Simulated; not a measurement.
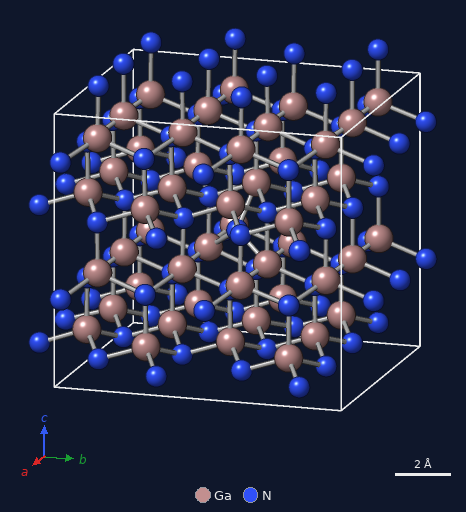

This is the input geometry for a relaxation of a defect cell of composition Ga₄₈N₄₉ (cell charge +1). Style: ball-and-stick. Shown: the cell of the calculation (origin shifted), slightly off an axis.

All numbers below come from DFT, PBEsol, PAW, plane waves.

Set-up: plane-wave cutoff 420 eV; k-point mesh 1 × 1 × 1; mesh shifted by (0.25, 0.25, 0.25); collinear spin; atoms relaxed in a fixed cell; force threshold 0.03 eV/Å; at most 80 steps.

```xyz
97
Lattice="9.5482 0.0000 0.0000 0.0000 11.0254 0.0000 0.0000 0.0000 10.3712" Properties=species:S:1:pos:R:3 pbc="T T T"
Ga    1.6142    0.9259    2.5940
Ga    1.5783    0.9528    7.7877
Ga    0.0145    3.6979    2.5673
Ga    0.0031    3.6629    7.7798
Ga    4.7876    0.9140    2.5724
Ga    4.7791    0.9405    7.7770
Ga    3.1953    3.6995    2.5710
Ga    3.1713    3.6632    7.7843
Ga    1.5628    6.4163    2.5771
Ga    1.5830    6.4217    7.7948
Ga    0.0006    9.1849    2.5835
Ga    0.0086    9.1981    7.7544
Ga    7.9568    0.9137    2.5965
Ga    7.9645    0.9666    7.8036
Ga    6.3868    3.7044    2.6083
Ga    6.3587    3.6875    7.7650
Ga    4.7770    6.4235    2.5620
Ga    4.8013    6.4342    7.8037
Ga    3.1663    9.1793    2.5791
Ga    3.1759    9.1865    7.7904
Ga    7.9535    6.4396    2.5743
Ga    7.9525    6.4412    7.7827
Ga    6.3784    9.1911    2.6098
Ga    6.3441    9.1922    7.7677
Ga    0.0062    1.8383    5.2207
Ga    0.0283    1.8403   10.3358
Ga    3.1855    1.8480    5.1870
Ga    3.1737    1.8479   10.3560
Ga    1.5702    4.5557    5.2197
Ga    1.6028    4.5708   10.3590
Ga    9.5425    7.3201    5.1948
Ga    0.0051    7.3481   10.3567
Ga    6.3869    1.8531    5.1995
Ga    6.3561    1.8302   10.3668
Ga    4.7692    4.5863    5.2050
Ga    4.7752    4.5647    0.0133
Ga    3.1705    7.2980    5.1498
Ga    3.2163    7.3520   10.3708
Ga    1.5908   10.1275    5.1586
Ga    1.6186   10.1011   10.3439
Ga    7.9638    4.5866    5.1875
Ga    7.9376    4.6025   10.3552
Ga    6.3767    7.3587    5.1915
Ga    6.3517    7.3742    0.0253
Ga    4.7195   10.1055    5.1840
Ga    4.7944   10.1223   10.3693
Ga    7.9615   10.1119    5.2020
Ga    7.9910   10.1058   10.3625
N     0.0197    1.8749    1.9521
N     9.5290    1.8179    7.1282
N     3.1828    1.8697    1.9558
N     3.1824    1.8597    7.0936
N     1.6036    4.6014    1.9213
N     1.5927    4.6035    7.1474
N     9.5382    7.3740    1.9569
N     9.5316    7.3337    7.0924
N     6.3565    1.8135    1.9595
N     6.3232    1.8637    7.1527
N     4.7509    4.5978    1.9599
N     4.7465    4.6004    7.1054
N     3.1494    7.3680    1.9779
N     3.1849    7.3571    7.1168
N     1.5891   10.0965    1.9547
N     1.5933   10.1121    7.1324
N     7.9576    4.5843    1.9305
N     7.9350    4.6386    7.1135
N     6.3514    7.3353    1.9545
N     6.3562    7.3484    7.1452
N     4.7665   10.1099    1.9989
N     4.7390   10.1237    7.1251
N     7.9468   10.1195    1.9353
N     7.9514   10.1139    7.1585
N     1.5570    0.9087    4.5215
N     1.5977    0.9125    9.7340
N     0.0425    3.6743    4.5427
N     0.0291    3.6258    9.6966
N     4.7807    0.9287    4.5417
N     4.7932    0.9060    9.7287
N     3.1923    3.6773    4.5550
N     3.1643    3.6705    9.7399
N     1.5618    6.4368    4.5482
N     1.5919    6.4104    9.7265
N     0.0108    9.1954    4.5780
N     0.0124    9.1871    9.7179
N     7.9772    0.9298    4.5710
N     7.9746    0.9334    9.7186
N     6.3802    3.6892    4.5375
N     6.3935    3.6484    9.7413
N     4.7517    6.4029    4.5033
N     4.8212    6.4366    9.7768
N     3.2204    9.1781    4.5261
N     3.1778    9.1899    9.7411
N     7.9583    6.4078    4.5573
N     7.9697    6.4100    9.6949
N     6.3840    9.1839    4.5413
N     6.3801    9.1751    9.7225
N     5.5898    5.9455    6.1613
```

Where does the relaxation end?

Answer. Over 13 geometry steps the energy falls by 5.300 eV per cell of the calculation. The largest force component goes from 3.4 to 0.0085 eV/Å. The atom that moves furthest is N97 (1.30 Å roughly along [−1 0 −3]). By element the largest moves are N 1.30 Å, Ga 0.33 Å. The cell stays as it was. Some distances before and after: N60–N97 1.847 → 2.848 Å, N68–N97 1.877 → 2.875 Å, Ga18–N97 1.886 → 2.871 Å, Ga35–N89 1.948 → 2.697 Å. New bonds form, among them: N89–N97 (1.91 → 1.27 Å). Bonds break, among them: Ga18–N97 (1.89 → 2.87 Å), Ga35–N89 (1.95 → 2.70 Å), Ga43–N89 (2.01 → 2.67 Å). Bond angles that change, for instance: N79–Ga35–N97 151.6° → 113.3°, N68–Ga43–N97 58.5° → 96.5°, N95–Ga43–N97 151.6° → 114.6°. The program noted that the starting moments weren't kept. The run may lie on a higher electronic state than the lowest, so the end point isn't shown to be the ground-state structure. Cost: 20 s on 1 × NVIDIA GB200 with 8 threads of Arm Neoverse-V2, peak memory 2.1 GiB.

Step by step:

| step | E − E(0), meV/atom | largest force component, eV/Å |
| --- | --- | --- |
| 0 | 0.00 | 3.3708 |
| 1 | -16.36 | 2.0220 |
| 2 | -24.08 | 0.9354 |
| 3 | -25.69 | 1.2446 |
| 4 | -31.44 | 1.4452 |
| 5 | -32.34 | 4.7359 |
| 6 | -41.01 | 2.6757 |
| 7 | -46.99 | 1.2240 |
| 8 | -50.98 | 0.6526 |
| 9 | -52.95 | 0.9231 |
| 10 | -54.51 | 0.3571 |
| 11 | -54.57 | 0.2521 |
| 12 | -54.63 | 0.0627 |
| 13 | -54.64 | 0.0085 |

The end point in the same view:

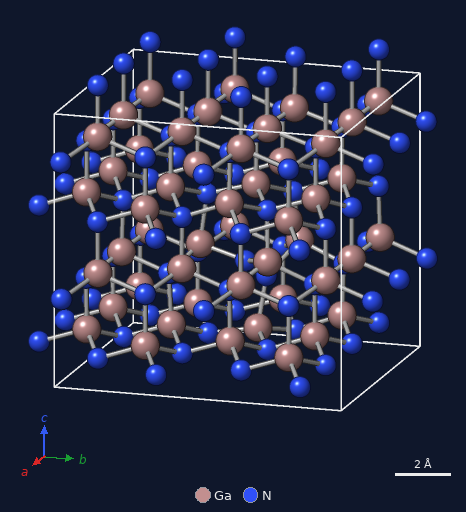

Limits of the set-up: the cell is charged, on a uniform background, and energies carry no finite-size correction.
